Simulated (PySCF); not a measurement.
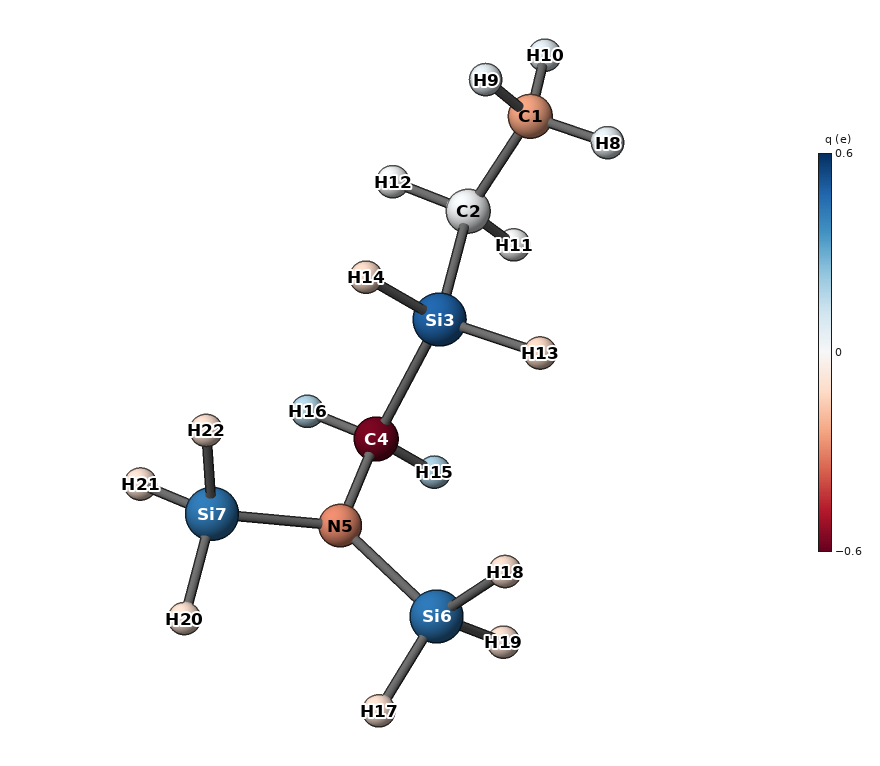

Atoms are coloured by their ESP-fitted charges. The geometry was computed by an optimisation with GFN2-xTB. No frequency run is at hand to confirm it as a minimum. Method: PBE0/pcSseg-1, gas phase (PySCF 2.14.0).

Which atom carries the highest charge (most positive or least negative)?

Answer. Si3 (0.47 e).

And the lowest?

Answer. C4 (−0.57 e).

Give the ESP-fitted charges atom by atom.

| atom | value (e) |
| --- | --- |
| C1 | −0.24 |
| C2 | 0.02 |
| Si3 | 0.47 |
| C4 | −0.57 |
| N5 | −0.28 |
| Si6 | 0.43 |
| Si7 | 0.43 |
| H8 | 0.05 |
| H9 | 0.05 |
| H10 | 0.06 |
| H11 | 0.01 |
| H12 | 0.01 |
| H13 | −0.12 |
| H14 | −0.12 |
| H15 | 0.19 |
| H16 | 0.18 |
| H17 | −0.10 |
| H18 | −0.10 |
| H19 | −0.09 |
| H20 | −0.10 |
| H21 | −0.09 |
| H22 | −0.10 |

The geometry is semi-empirical. Around Si such bond lengths and angles can be off by a tenth of an ångström or more and by several degrees, and values that hang on the shape move with them.

The PBE0/pcSseg-1 NMR shielding run behind this (22 atoms in its input) needed 42 s (wall time) on one thread of Arm Neoverse V1, with a peak memory of 1 GiB. The host was shared with other jobs.
